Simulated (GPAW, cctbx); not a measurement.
# Bonding in CsPbF3 as X-rays see it

Aim: compute the bonding part of the density of CsPbF3, find which reflections carry it, and see how it biases an ordinary refinement.

The structure was built from the perovskite structure type, with a starting volume within about 10 % of a database entry's, and then relaxed; it need not be the stable form. All numbers below are calculated.

## 1. Relax the structure

The density hangs on the geometry, so cell and atoms are relaxed first, with the symmetry held. The cutoff is set higher than for the density because stress converges slowly with plane waves.

Settings: GPAW 26.7.0, PBE, 900 eV, 3×3×3 k-points, Fermi–Dirac width 0.05 eV, BFGS to 0.03 eV/Å.

```text
cell
1.0
     4.894302433    0.000000000    0.000000000
     0.000000000    4.894302433    0.000000000
     0.000000000    0.000000000    4.894302433
Cs Pb F
1 1 3
Direct
0.000000000 0.000000000 0.000000000
0.500000000 0.500000000 0.500000000
0.000000000 0.500000000 0.500000000
0.500000000 0.000000000 0.500000000
0.500000000 0.500000000 0.000000000
```

```console
$ OMP_NUM_THREADS=1 mpirun -n 4 gpaw python run.py > gpaw.log
```

```text
BFGS:    0      -22.701890        0.111894
BFGS:    1      -22.702414        0.106464
BFGS:    2      -22.695877        0.004205
cell  4.8622 4.8622 4.8622  90.00 90.00 90.00
volume 114.945 A^3, largest force 0.000 eV/A, largest stress 0.03 GPa
```

After 2 steps the volume has changed by -2.0 % and the energy by +0.006 eV; the largest stress left is 0.03 GPa. It took 19 s on 4 cores of Intel(R) Xeon(R) Platinum 8488C (Sapphire Rapids) (shared host), peak memory 1.1 GiB.

Relaxed structure: Pm-3m (no. 221), a = 4.8622 Å, b = 4.8622 Å, c = 4.8622 Å, α = 90.00°, β = 90.00°, γ = 90.00°.

| atom | mult. | x | y | z |
| --- | --- | --- | --- | --- |
| Pb1 | 1 | 1/2 | 1/2 | 1/2 |
| Cs1 | 1 | 0 | 0 | 0 |
| F1 | 3 | 0 | 1/2 | 1/2 |

## 2. Density and charge transfer

X-rays see the whole electron density, so the PAW density is rebuilt with its core regions. Subtracting spherical free atoms from the same code cancels the cores and leaves the deformation density Δρ, the part due to bonding.

Settings: PBE, 550 eV, 4×4×4 k-points, Fermi–Dirac width 0.05 eV; primitive cell of 5 atoms.

```console
$ OMP_NUM_THREADS=1 mpirun -n 4 gpaw python run.py > gpaw.log
```

```text
|iter:   1|       0s |  -24.512245 | -0.05 |       |
|iter:   2|       0s |  -23.946463 | -1.44 | -1.12 |
|iter:   3|       1s |  -22.380416 | -0.41 | -1.17 |
...
|iter:   7|       2s |  -22.368900c| -5.59 | -3.14 |
|iter:   8|       3s |  -22.368904c| -6.76 | -3.91 |
|iter:   9|       3s |  -22.368904c| -8.10c| -4.88c|
```

```text
grid (54, 54, 54)  electrons 164.000  moved by bonding 1.178 e
deformation density beyond 0.5 A of the nuclei: max 0.143, min -0.043 e/A^3
atom        x       y       z   Voronoi charge  moment
Pb1    0.5000  0.5000  0.5000      0.375       0.00
Cs2    0.0000  0.0000  0.0000      0.201       0.00
F 3    0.0000  0.5000  0.5000     -0.192       0.00
F 4    0.5000  0.0000  0.5000     -0.192       0.00
F 5    0.5000  0.5000  0.0000     -0.192       0.00
mean inner potential of superposed free atoms 14.340 V
total magnetic moment 0.000 muB
```

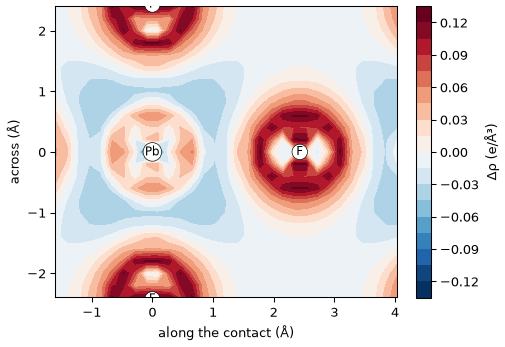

Deformation density in a plane through the shortest contact of the Pb atom at the origin; red gains electrons, blue loses them.

F gains most (-0.19 e) and Pb loses most (+0.38 e); F is the most electronegative element, but the order of the others doesn't follow electronegativity. Such charges fall far short of formal ones, since overlapping free atoms already put density on their neighbours. Along the shortest contact from the Pb atom at the map's origin, Pb–F at 2.43 Å, Δρ is -0.02 e/Å³ at the midpoint and highest, +0.13, 1.81 Å from Pb (points within 0.5 Å of a nucleus left out): little sits at the middle, as in a polar contact, whose build-up shifts to the more electronegative atom. Point values carry grid noise of about 0.01 e/Å³. The run needed 9 iterations, 8.1 s.

## 3. From the density to structure factors

The Fourier components of Δρ, added to those of the free atoms, give the static X-ray structure factors; the Mott–Bethe relation turns them into the Fourier components V of the potential that fast electrons feel.

```text
static structure factors of the conventional cell: F in electrons, V (Mott-Bethe) in volts
   h  k  l      d  |F| table  |F| free   |F| DFT   change   |V| free  |V| DFT  change %
   0  1  0  4.8622    35.245    35.092    35.225    0.133     0.856    0.731    -14.7
   0  1  1  3.4381   113.990   113.991   113.652   -0.339     6.603    6.763      2.4
   1  1  1  2.8072     4.693     4.780     3.996   -0.784     1.502    1.256    -16.4
   0  2  0  2.4311   132.415   132.277   133.020    0.744     7.476    7.301     -2.3
   0  2  1  2.1744    31.364    31.269    31.535    0.266     0.892    0.842     -5.6
   1  2  1  1.9850   100.146   100.205   100.189   -0.016     4.367    4.369      0.1
   0  2  2  1.7190   116.349   116.286   116.490    0.204     5.622    5.598     -0.4
   1  2  2  1.6207    28.552    28.498    28.583    0.085     0.786    0.777     -1.1
   0  3  0  1.6207    28.552    28.498    28.612    0.114     0.786    0.774     -1.5
   0  3  1  1.5376    91.812    91.833    91.847    0.014     3.409    3.408     -0.0
   1  3  1  1.4660     9.481     9.503     9.504    0.001     0.814    0.814      0.0
   2  2  2  1.4036   105.691   105.643   105.657    0.014     4.584    4.583     -0.0
   0  3  2  1.3485    26.312    26.294    26.313    0.019     0.704    0.702     -0.2
   1  3  2  1.2995    85.777    85.747    85.742   -0.004     2.845    2.845      0.0
```

The largest X-ray change is -0.78 e on 111, 16.4 % of |F|. For electrons V goes as (Z − F)/g², and among components above 0.1 V the largest relative change is this: |V| of 111 moves by -16.4 % (1.50 to 1.26 V) against -16.4 % in |F|. The tabulated Hartree–Fock atoms differ from the free DFT atoms by up to 0.15 e, so the choice of reference atom matters too.

## 4. The functional ladder

The same geometry is run with other functionals, to see whether the bonding signal is larger than the spread between approximations. Free atoms are LDA for LDA and PBE otherwise. Any other changed setting is in the row's label.

| run | ΔF 111 (e) | ΔF 020 (e) | ΔF 011 (e) | q(F) (e) | moved (e) | time |
| --- | --- | --- | --- | --- | --- | --- |
| PBE | -0.784 | +0.744 | -0.339 | -0.192 | 1.178 | 8.1 s |
| LDA | -0.730 | +0.669 | -0.343 | -0.193 | 1.108 | 8.5 s |
| revPBE | -0.818 | +0.786 | -0.331 | -0.190 | 1.234 | 9 s |

At the base's settings ΔF(111) spans -0.818 to -0.730 e, a spread of 11 % of the PBE value; over the three listed reflections the spread is at most 16 %, so sign and size hold across the functionals. Times are from shared hosts.

## 5. Refining ordinary atoms against data with bonding

Routine crystallography fits spherical atoms. To see the bias, intensities are simulated from tabulated atoms plus the DFT change ΔF, so that bonding alone can misfit (5256 reflections of the full sphere, merged to the counts below, to 0.45 Å, 1.5 % proportional noise plus counting noise, assumed isotropic U as listed, Δρ smeared by the mean U) and refined with cctbx over different ranges.

```
                    range  data      R1  GooF  U Pb1 (true 0.0044)  U Cs1 (true 0.0052)  U F1 (true 0.0094)  largest shift (Å)  Δρ max, min (e/Å³)
                 all data   172  0.0022  1.20               0.0044               0.0052              0.0093             0.0000         0.24, -0.19
 low resolution, d > 0.84    36  0.0026  1.85               0.0046               0.0054              0.0089             0.0000         0.13, -0.10
     high order, d < 0.75   123  0.0020  0.93               0.0044               0.0052              0.0094             0.0000         0.13, -0.13
occupancies free, d > 0.7    55  0.0023  1.16               0.0044               0.0052              0.0104             0.0000         0.13, -0.13
```

With all data GooF is 1.20, diluted by the many high-angle data; the misfit shows at low resolution; the top residual peak, near noise level, lies 0.00 Å from F and 2.43 Å from Pb, on the atom. No U is off by more than 3 s.u. at low resolution. Symmetry fixes every coordinate, so the shifts are zero by construction. With Pb1 held at 1 and the scale free, the other occupancies refine to Cs1 1.000(0.001) and F1 1.027(0.004), on sites that are all full: they absorb part of the misfit, and only ratios to the fixed site mean anything.

## 6. Answer

Bonding moves 1.18 e in the primitive cell of CsPbF3 and changes the structure factors of the conventional cell in the table above by at most 0.78 e (111, 16.4 %). The shortest bond, Pb–F, has Δρ = -0.02 e/Å³ at its midpoint, low for a shared bond; with the charge transfer this is a polar contact. At the base's settings ΔF(111) spans -0.818 to -0.730 e, a spread of 11 % of the PBE value; over the three listed reflections the spread is at most 16 %, so sign and size hold across the functionals. With all data GooF is 1.20, diluted by the many high-angle data. Limits: static density, frozen cores, no spin–orbit coupling.

[Outputs are excerpts: Python notices, other lines and further rows are left out; steps that failed or that the build refused (PBEsol, TPSS) are not shown.]

[Logs are printed without paths, hosts, clocks, repeated set-up lines and the standing remarks that a program may print on its own settings, such as how far it seeks lower states.]
